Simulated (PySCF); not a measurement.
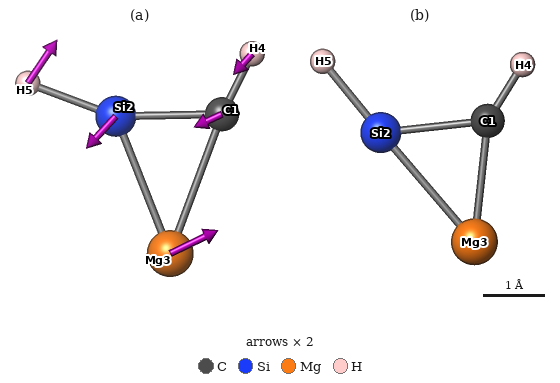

The structure of CH₂MgSi before (left) and after (right) a relaxation, at one scale. The purple arrows give the displacements, 2 times their true length.

A ball-and-stick model, seen face on.

Computed with PySCF 2.14.0, RKS PBE0-D4/def2-TZVP, density fitting. 

> Describe what moved and what it gained.

The energy falls by 0.872 eV in 10 geometry steps. Mg3 moves most after the best rigid fit: 0.44 Å. Largest moves by element: Mg 0.44 Å, H 0.44 Å, Si 0.37 Å, C 0.26 Å. Among the contacts that change: C1–Mg3 2.446 → 2.001 Å, Si2–Mg3 2.431 → 2.371 Å, Si2–H5 1.550 → 1.516 Å, C1–H4 1.110 → 1.090 Å. Among the angles between lasting bonds that change: Mg3–Si2–H5 132.2° → 178.7°, C1–Si2–H5 158.5° → 123.1°, Mg3–C1–H4 174.0° → 154.4°. The run took 93 s on 2 threads of Oxide Virtual Turin-like (shared host).
